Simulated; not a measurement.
C₂H₁₀OSi: several calculations on one system

## 1. Relaxation

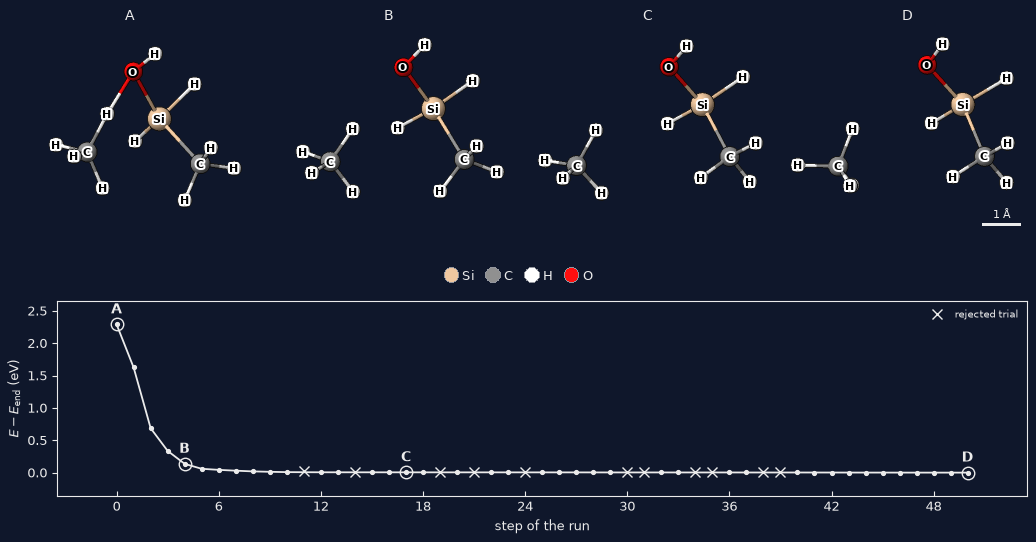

Frames of a relaxation of C₂H₁₀OSi (started from a transition state, displaced along its imaginary mode), marked on the history of the run. A ball-and-stick model, seen face on.

These are results of RKS PBE0-D4/def2-TZVP, not measurements.

Input file:
```yaml
crystal:
  periodic: [false, false, false]
  atoms:
    - {symbol: Si, position_ang: [-0.906483, 0.205739, 0.194685]}
    - {symbol: C, position_ang: [0.808326, -1.416600, 0.245045]}
    - {symbol: H, position_ang: [-1.691087, -1.010211, -0.243555]}
    - {symbol: H, position_ang: [-1.990107, 1.104244, 0.611984]}
    - {symbol: C, position_ang: [-0.095156, 1.115673, -1.237544]}
    - {symbol: H, position_ang: [0.634483, -0.510788, 1.007430]}
    - {symbol: O, position_ang: [-0.052370, 0.390738, 1.755657]}
    - {symbol: H, position_ang: [0.391559, -2.332747, 0.669314]}
    - {symbol: H, position_ang: [0.661057, -1.478210, -0.843615]}
    - {symbol: H, position_ang: [1.879270, -1.382629, 0.388342]}
    - {symbol: H, position_ang: [-0.878154, 1.659591, -1.777016]}
    - {symbol: H, position_ang: [0.456963, 0.507191, -1.956714]}
    - {symbol: H, position_ang: [0.594470, 1.868273, -0.843771]}
    - {symbol: H, position_ang: [0.187229, 1.279736, 2.029757]}
basis:
  gaussian: {orbitals: def2-TZVP}
hamiltonian: {xc: pbe0, dispersion: d4}
relax: {f_tol: 0.005, max_steps: 200}
```

Launched with:
```bash
dft run in.yaml --threads 8 --pin off --events-out ev --progress --plain --max-ram 19148MiB
```

Question: Describe the path.

Answer: H8 moves most after the best rigid fit: 1.39 Å. Largest moves by element: H 1.39 Å, C 0.82 Å, Si 0.82 Å, O 0.60 Å. Some distances before and after: Si1–C2 2.361 → 3.981 Å, Si1–H6 1.884 → 3.326 Å, H6–O7 1.358 → 2.699 Å, Si1–O7 1.789 → 1.653 Å. Bond angles that change, for instance: H6–C2–H9 130.8° → 109.5°, H3–Si1–O7 125.7° → 105.0°, H4–Si1–O7 92.4° → 110.1°. Over 39 accepted moves (50 points after the start) the energy falls by 2.289 eV. Largest force component: 1.5 eV/Å at the start, 0.0025 eV/Å at the end. The line search rejected the trial steps at points 11, 14, 19, 21, 24, 30, 31, 34 and more of the run, counted from 0. The forces were under the threshold at step 32 (counted from 0), but the run went on from there. From step 0 to 4: H10 moves most (0.73 Å), energy −2.154 eV. From step 4 to 17: H13 moves most (0.61 Å), energy −0.131 eV. From step 17 to 50: H10 moves most (0.78 Å), energy −0.004 eV.

```tsv
step	E − E(0), eV	largest force component, eV/Å	note
0	0.0000	1.4843	
1	-0.6648	2.1814	
2	-1.6025	1.2784	
3	-1.9535	1.7524	
4	-2.1536	0.8126	
5	-2.2299	0.3483	
6	-2.2462	0.4890	
7	-2.2590	0.2972	
8	-2.2699	0.2286	
9	-2.2763	0.1374	
10	-2.2813	0.1438	
12	-2.2838	0.0230	
14	-2.2837	0.1264	rejected
16	-2.2843	0.0767	
18	-2.2846	0.0061	
21	-2.2842	0.1558	rejected
23	-2.2849	0.0085	
25	-2.2851	0.0219	
27	-2.2853	0.0943	
29	-2.2860	0.0168	
31	-2.2860	0.0180	rejected
33	-2.2863	0.0146	
35	-2.2850	0.1358	rejected
37	-2.2868	0.0327	
39	-2.2790	0.4345	rejected
42	-2.2875	0.0927	
44	-2.2883	0.0277	
46	-2.2887	0.0258	
48	-2.2889	0.0276	
50	-2.2889	0.0025
```

## 2. Relaxation

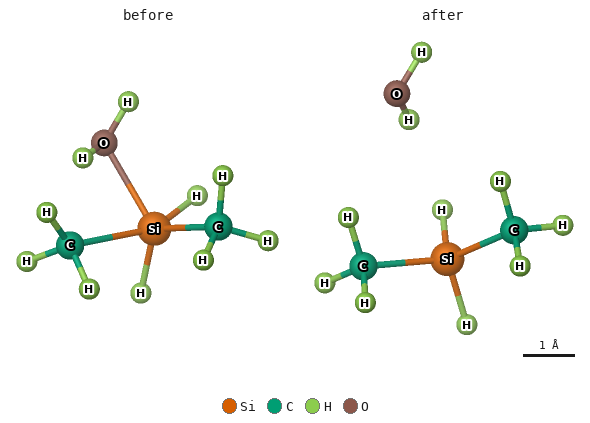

The structure of C2H10OSi (started from a transition state, displaced along its imaginary mode) before (left) and after (right) a relaxation, at one scale.

A ball-and-stick model, seen from a free direction.

Level of theory: RKS PBE0-D4/def2-TZVP.

The input:
```yaml
crystal:
  periodic: [false, false, false]
  atoms:
    - {symbol: Si, position_ang: [-0.833811, 0.019076, 0.056824]}
    - {symbol: C, position_ang: [0.666504, -1.396658, 0.113425]}
    - {symbol: H, position_ang: [-1.785200, -1.046803, -0.330300]}
    - {symbol: H, position_ang: [-1.892984, 1.012533, 0.635316]}
    - {symbol: C, position_ang: [-0.102910, 1.123576, -1.272497]}
    - {symbol: H, position_ang: [0.672672, -0.140038, 1.477627]}
    - {symbol: O, position_ang: [0.011205, 0.326398, 1.817380]}
    - {symbol: H, position_ang: [0.349496, -2.301849, 0.647829]}
    - {symbol: H, position_ang: [0.693208, -1.613919, -0.957854]}
    - {symbol: H, position_ang: [1.751306, -1.279593, 0.403324]}
    - {symbol: H, position_ang: [-0.884325, 1.677612, -1.793634]}
    - {symbol: H, position_ang: [0.466982, 0.527685, -1.984316]}
    - {symbol: H, position_ang: [0.579072, 1.861834, -0.834151]}
    - {symbol: H, position_ang: [0.308785, 1.230145, 2.021026]}
basis:
  gaussian: {orbitals: def2-TZVP}
hamiltonian: {xc: pbe0, dispersion: d4}
relax: {f_tol: 0.005, max_steps: 200}
```

Run as
```bash
dft run in.yaml --threads 8 --pin off --events-out ev --progress --plain --max-ram 19148MiB
```

What changed between the two?

Answer. Over 49 accepted moves (61 points after the start) the energy falls by 49.0 kcal/mol. The largest force component goes from 5.4 to 0.0014 eV/Å. The line search rejected the trial steps at points 9, 14, 20, 22, 28, 31, 33, 37 and more of the run, counted from 0. The forces were under the threshold at step 34 (counted from 0), but the run went on from there. H6 moves most after the best rigid fit: 2.27 Å. Largest moves by element: H 2.27 Å, O 1.22 Å, Si 0.63 Å, C 0.44 Å. Some distances before and after: Si1–H6 2.077 → 4.151 Å, Si1–O7 1.977 → 3.459 Å, Si1–C2 2.064 → 1.867 Å, H6–O7 0.878 → 0.960 Å. Bonds break, among them: Si1–O7 (1.98 → 3.46 Å). Among the angles between lasting bonds that change: C2–Si1–H4 156.7° → 109.1°, C2–Si1–H3 88.9° → 110.4°, Si1–C2–H10 129.4° → 110.0°.

## 3. Reaction

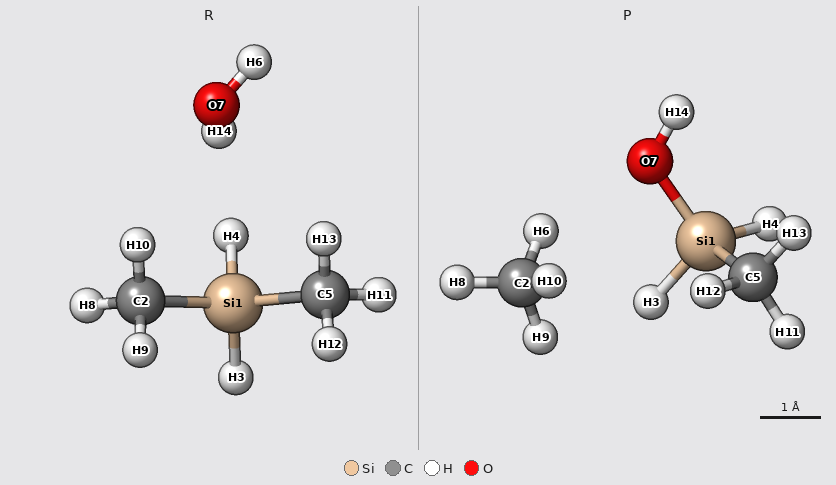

Reactant (R) and product (P) of one elementary step of C2H10OSi. Style: ball-and-stick. Shown at a tilt.

Stationary points at PBE0-D4/def2-TZVP, single-point energies with CCSD(T)/CBS, PBE-D4, SPW92 (LDA), B97M-V (def2-TZVPP where no basis is named). The energies are electronic, without zero-point or thermal terms, and both ends are the minima reached downhill from the saddle, with any fragments still in contact. CCSD(T)/CBS stands for a frozen-core estimate: MP2 correlation extrapolated from def2-TZVPP and def2-QZVPP, CCSD(T) minus MP2 from the smaller set.

R:
```xyz
14

Si   -0.8796   -0.3837   -0.4231
C     0.4006   -1.6954   -0.0667
H    -2.0131   -0.9610   -1.2015
H    -1.4698    0.0910    0.8714
C    -0.1518    1.0781   -1.3314
H     1.0374    1.8724    2.4866
O     1.0007    0.9776    2.1419
H    -0.0370   -2.5405    0.4693
H     0.8357   -2.0735   -0.9953
H     1.2039   -1.2780    0.5451
H    -0.9048    1.8473   -1.5168
H     0.2600    0.7697   -2.2956
H     0.6548    1.5169   -0.7392
H     0.0630    0.7792    2.0552
```

P:
```xyz
14

Si   -1.3423    0.8993    0.2537
C     1.3080   -2.0705    0.1963
H    -1.9805   -0.4141   -0.0064
H    -2.3994    1.9460    0.3707
C    -0.1866    1.3551   -1.1337
H     0.9543   -1.3962    0.9758
O    -0.5604    0.7174    1.6989
H     1.6074   -3.0195    0.6408
H     0.5076   -2.2474   -0.5227
H     2.1633   -1.6263   -0.3136
H    -0.7373    1.4238   -2.0764
H     0.5972    0.6033   -1.2501
H     0.2897    2.3229   -0.9558
H    -0.2211    1.5063    2.1224
```

Q: Predict the saddle point between them and the barrier.

A: Counted by bonded pieces, R holds C₂H₈Si + H₂O and P holds CH₄ + CH₆OSi. From R over the saddle to P, bonds form: Si1–O7 (3.46 → 1.88 → 1.65 Å), C2–H6 (4.43 → 1.52 → 1.09 Å). Bonds break: Si1–C2 (1.87 → 2.21 → 3.98 Å), H6–O7 (0.96 → 1.10 → 2.70 Å). The saddle has one imaginary mode, 1067i cm⁻¹. With CCSD(T)/CBS the barrier is 213.8 kJ/mol from R and 303.6 kJ/mol from P, and P lies 89.9 kJ/mol below R.

```tsv
level	barrier from R (kJ/mol)	barrier from P (kJ/mol)	P less R (kJ/mol)
CCSD(T)/CBS	213.8	303.6	−89.9
PBE-D4	182.3	262.6	−80.2
SPW92 (LDA)	146.6	223.4	−76.7
B97M-V	208.9	302.0	−93.1
```

Against CCSD(T)/CBS, B97M-V comes closest on the barrier from R (−4.9 kJ/mol) and SPW92 (LDA) misses most (−67.1 kJ/mol).

Saddle geometry:

```xyz
14

Si   -0.8701    0.1124    0.1258
C     0.7374   -1.4066    0.1792
H    -1.7381   -1.0285   -0.2869
H    -1.9415    1.0584    0.6237
C    -0.0990    1.1196   -1.2550
H     0.6536   -0.3254    1.2425
O    -0.0206    0.3586    1.7865
H     0.3705   -2.3173    0.6586
H     0.6771   -1.5461   -0.9007
H     1.8153   -1.3311    0.3958
H    -0.8812    1.6686   -1.7853
H     0.4620    0.5174   -1.9705
H     0.5868    1.8651   -0.8390
H     0.2480    1.2549    2.0254
```

The saddle point in the same view, with dashed sticks for the bonds that form or break:

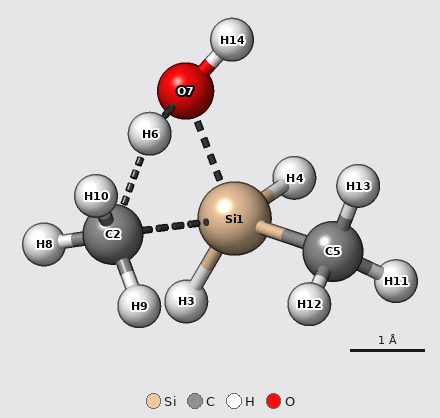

## 4. Reaction

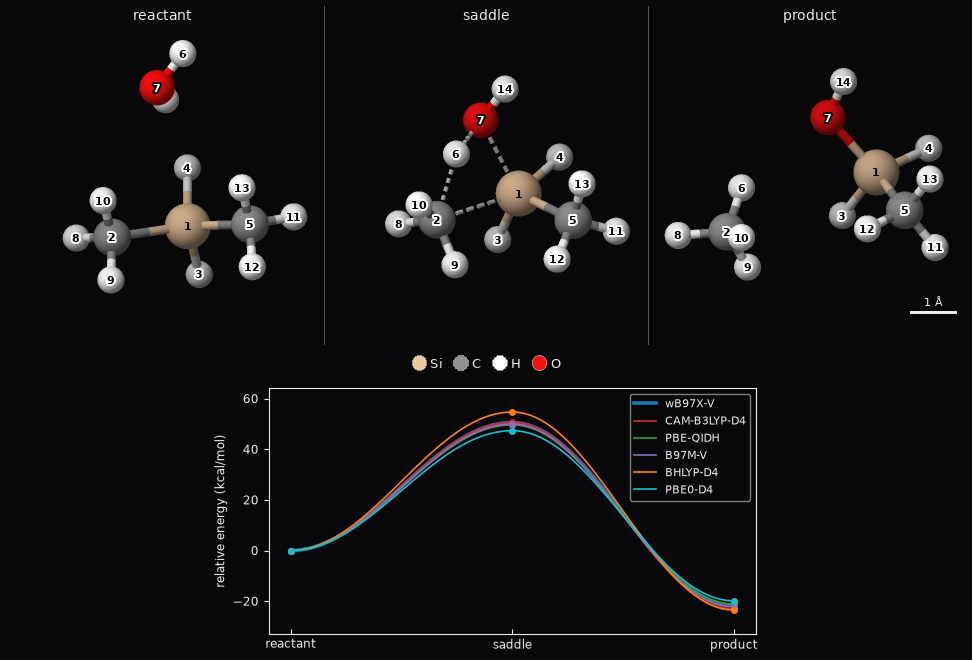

A reaction step of C$_{2}$H$_{10}$OSi, with its energy diagram. A ball-and-stick model, seen at a tilt. Dashed sticks mark bonds that form or break.

Stationary points at PBE0-D4/def2-TZVP, single-point energies with wB97X-V, CAM-B3LYP-D4, PBE-QIDH, B97M-V, BHLYP-D4, PBE0-D4 (def2-TZVPP where no basis is named). The energies are electronic, without zero-point or thermal terms, and both ends are the minima reached downhill from the saddle, with any fragments still in contact.

> What happens, and what does it cost?

Counted by bonded pieces, the reactant holds C₂H₈Si + H₂O and the product holds CH₄ + CH₆OSi. From the reactant over the saddle to the product, bonds form: Si1–O7 (3.46 → 1.88 → 1.65 Å), C2–H6 (4.43 → 1.52 → 1.09 Å). Bonds break: Si1–C2 (1.87 → 2.21 → 3.98 Å), H6–O7 (0.96 → 1.10 → 2.70 Å). The saddle has one imaginary mode, 1067i cm⁻¹. With wB97X-V the barrier is 50.5 kcal/mol from the reactant and 72.2 kcal/mol from the product, and the product lies 21.6 kcal/mol below the reactant.

```
       level  barrier from the reactant (kcal/mol)  barrier from the product (kcal/mol)  the product less the reactant (kcal/mol)
     wB97X-V                                  50.5                                 72.2                                     −21.6
CAM-B3LYP-D4                                  50.7                                 73.6                                     −23.0
    PBE-QIDH                                  49.6                                 70.8                                     −21.2
      B97M-V                                  49.9                                 72.2                                     −22.2
    BHLYP-D4                                  54.7                                 78.2                                     −23.5
     PBE0-D4                                  47.3                                 67.2                                     −19.9
```

Time and hardware: 29 of the runs behind this (inputs of 14 atoms) took 0.7 to 84 s of wall time each (median 1.7 s), on 8 threads of Arm Neoverse V2. For example: PBE-D4/def2-TZVPP (3 runs), 1.1 s each; BHLYP-D4/def2-TZVPP (3 runs), 1.3 to 1.4 s each; CAM-B3LYP-D4/def2-TZVPP (3 runs), 1.6 to 1.7 s each; wB97X-V/def2-TZVPP (3 runs), 3.5 to 3.9 s each; PBE0-D4/def2-TZVP (2 runs), 61 to 80 s each; PBE0-D4/def2-TZVP vibrational analysis (3 runs), 76 to 84 s each. The times give a sense of scale, and aren't a controlled comparison. The hosts were shared with other jobs. The program was a development build.
